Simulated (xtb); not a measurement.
# C3H6 (cyclopropane): levels of theory compared

Aim: a comparison of 3 runs (GFN2-xTB, GFN0-xTB, GFN1-xTB) of C3H6 (cyclopropane). 

The results are computed with xtb 6.7.1.

6 further runs of the same task are left out: 6 set aside as unsound or not needed.

## Step 1: The molecule

C3H6 has 9 atoms, charge 0, and is taken as a singlet. As SMILES, `C1CC1`. The C1–H5 distance was set to 1.408 Å, away from the relaxed value.

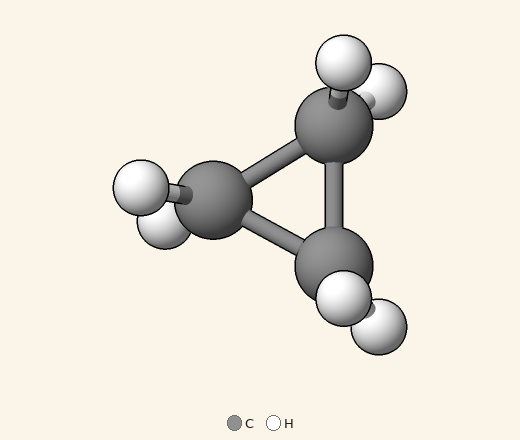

The structure, seen from a chosen angle (carbon grey, hydrogen white).

## Step 2: Energy and gradient at GFN2-xTB (run 1)

Input file start.xyz:

```xyz
9

C     -0.54733     0.22138    -0.43343
C      0.70267     0.67168     0.25647
C     -0.21413    -0.30222     0.92897
H     -1.36283     0.92828    -0.52123
H     -0.41980    -0.65440    -1.52800
H      0.73667     1.68478     0.63747
H      1.65037     0.30408    -0.11653
H      0.11057    -1.33182     1.01287
H     -0.80313     0.04868     1.76707
```

The run is started by

```console
xtb --gfn 2 --grad -P 1 -- start.xyz > run.log 2> xtb.err
```

Log:

```text
* xtb version 6.7.1
[...]
          :  # basis functions                  18          :
[...]
          :  # electrons                        18          :
[...]
          :  Hamiltonian                  GFN2-xTB          :
[...]
          :  net charge                          0          :
          :  unpaired electrons                  0          :
[...]
   *** convergence criteria satisfied after 9 iterations ***
[...]
         ::                     SUMMARY                     ::
         :::::::::::::::::::::::::::::::::::::::::::::::::::::
         :: total energy              -9.412562992432 Eh    ::
         :: gradient norm              0.104113738971 Eh/a0 ::
         :: HOMO-LUMO gap              8.105918604770 eV    ::
         ::.................................................::
         :: SCC energy                -9.552594472647 Eh    ::
         :: -> isotropic ES            0.001303869874 Eh    ::
         :: -> anisotropic ES          0.003623252139 Eh    ::
         :: -> anisotropic XC          0.008876143871 Eh    ::
         :: -> dispersion             -0.003215389888 Eh    ::
         :: repulsion energy           0.140031480215 Eh    ::
         :: add. restraining           0.000000000000 Eh    ::
         :: total charge               0.000000000000 e     ::
         :::::::::::::::::::::::::::::::::::::::::::::::::::::
[...]
         9        2.0000           -0.4202284             -11.4350 (HOMO)
        10                         -0.1223413              -3.3291 (LUMO)
[...]
          | TOTAL ENERGY               -9.412562992432 Eh   |
          | GRADIENT NORM               0.104113738971 Eh/α |
          | HOMO-LUMO GAP               8.105918604770 eV   |
           -------------------------------------------------
[...]
```

Standard error:

```text
normal termination of xtb
```

Run time: 0.034 s. Hardware: 1 thread of Intel Xeon Platinum 8375C at 2.90GHz (Ice Lake), shared host.

## Step 3: Energy and gradient at GFN0-xTB (run 2)

Input file xtb.inp:

```
$chrg 0
$spin 0
$end
```

start.xyz: that of step 2 with these lines changed.

```diff
@@ -1,3 +1,3 @@
 9
-
+start
 C     -0.54733     0.22138    -0.43343
```

The run is started by

```console
xtb -I xtb.inp --grad --gfn 0 -- start.xyz | tee start.out
```

Log:

```text
* xtb version 6.7.1
[...]
          :  # basis functions                  24          :
[...]
          :  # electrons                        18          :
[...]
 Zeroth order Hamiltonian       ...        0 min,  0.000 sec ( 15.517%)
[...]
         ::                     SUMMARY                     ::
         :::::::::::::::::::::::::::::::::::::::::::::::::::::
         :: total energy              -9.611252146722 Eh    ::
         :: gradient norm              0.100782082700 Eh/a0 ::
         :: HOMO-LUMO gap              7.476337983295 eV    ::
         ::.................................................::
         :: H0 energy                 -9.750873445456 Eh    ::
         :: repulsion energy           0.148881641402 Eh    ::
         :: electrostat energy        -0.007752681858 Eh    ::
         :: -> Gsolv                   0.000000000000 Eh    ::
         ::    -> Gsasa                0.000000000000 Eh    ::
         ::    -> Gshift               0.000000000000 Eh    ::
         :: dispersion energy         -0.001507660811 Eh    ::
         :: short-range corr.          0.000000000000 Eh    ::
         :: add. restraining           0.000000000000 Eh    ::
         :: total charge               0.000000000000 e     ::
         :::::::::::::::::::::::::::::::::::::::::::::::::::::
[...]
         9        2.0000           -0.4597986             -12.5118 (HOMO)
        10                         -0.1850483              -5.0354 (LUMO)
[...]
          | TOTAL ENERGY               -9.611252146722 Eh   |
          | GRADIENT NORM               0.100782082700 Eh/α |
          | HOMO-LUMO GAP               7.476337983295 eV   |
           -------------------------------------------------
[...]
```

Standard error:

```text
normal termination of xtb
```

It took 0.034 s on 1 thread of Intel Xeon Platinum 8375C at 2.90GHz (Ice Lake), shared host.

## Step 4: Energy and gradient at GFN1-xTB (run 3)

Input file .CHRG:

```
0
```

Input file .UHF:

```
0
```

Input file struc.tmol:

```
$coord
     -1.034296240887      0.418355128374     -0.819069663375  c
      1.327861414895      1.269298802293      0.484652390004  c
     -0.404639496162     -0.571105470480      1.755493208815  c
     -2.575367895519      1.754202525872     -0.984987617117  h
     -0.793307027118     -1.236636775955     -2.887501518428  h
      1.392112103133      3.183780339152      1.204638043487  h
      3.118754863203      0.574635478881     -0.220215454481  h
      0.208954576504     -2.516767488395      1.914041230671  h
     -1.517688183566      0.091999426651      3.339272673864  h
$end
```

The run is started by

```console
xtb struc.tmol --json --gfn 1 --grad > struc.out 2> xtb.err
```

Log:

```text
* xtb version 6.7.1
[...]
          :  # basis functions                  24          :
[...]
          :  # electrons                        18          :
[...]
          :  Hamiltonian                  GFN1-xTB          :
[...]
          :  net charge                          0          :
          :  unpaired electrons                  0          :
[...]
   *** convergence criteria satisfied after 9 iterations ***
[...]
         ::                     SUMMARY                     ::
         :::::::::::::::::::::::::::::::::::::::::::::::::::::
         :: total energy              -9.514378791836 Eh    ::
         :: gradient norm              0.118854769738 Eh/a0 ::
         :: HOMO-LUMO gap              8.642467982831 eV    ::
         ::.................................................::
         :: SCC energy                -9.647921121167 Eh    ::
         :: -> electrostatic           0.000234159828 Eh    ::
         :: repulsion energy           0.135501631629 Eh    ::
         :: dispersion energy         -0.001959302299 Eh    ::
         :: halogen bond corr.         0.000000000000 Eh    ::
         :: add. restraining           0.000000000000 Eh    ::
         :: total charge              -0.000000000000 e     ::
         :::::::::::::::::::::::::::::::::::::::::::::::::::::
[...]
         9        2.0000           -0.4549720             -12.3804 (HOMO)
        10                         -0.1373671              -3.7380 (LUMO)
[...]
          | TOTAL ENERGY               -9.514378791836 Eh   |
          | GRADIENT NORM               0.118854769738 Eh/α |
          | HOMO-LUMO GAP               8.642467982831 eV   |
           -------------------------------------------------
[...]
```

Standard error:

```text
normal termination of xtb
```

Wall time 0.043 s (1 thread of Intel Xeon Platinum 8375C at 2.90GHz (Ice Lake), shared host).

## Step 5: All runs side by side

```
run     level  energy (Eh)  dipole moment (D)  HOMO energy (eV)  LUMO energy (eV)  wall time
  1  GFN2-xTB    -9.412563               0.40            -11.44             -3.33    0.034 s
  2  GFN0-xTB    -9.611252               0.68            -12.51             -5.04    0.034 s
  3  GFN1-xTB    -9.514379               0.26            -12.38             -3.74    0.043 s
```

## Step 6: Summary of results

| quantity | value |
| --- | --- |
| run 3: total energy | -9.51438 Eh |
| run 3: dipole moment | 0.26 D |
| run 3: HOMO energy | -12.38 eV |
| run 3: LUMO energy | -3.74 eV |
| run 3: HOMO–LUMO gap | 8.64 eV |
| run 3: dispersion energy | -5.14 kJ/mol |
| run 3: largest force on an atom | 4.692 eV/Å |

The dipole moment (its size) runs from 0.26 D (GFN1-xTB) to 0.68 D (GFN0-xTB). The HOMO–LUMO gap runs from 7.48 eV (GFN0-xTB) to 8.64 eV (GFN1-xTB). Force-field and semi-empirical energies have zeros of their own, so their totals don't compare. All runs together took 0.11 s, the longest 0.043 s.
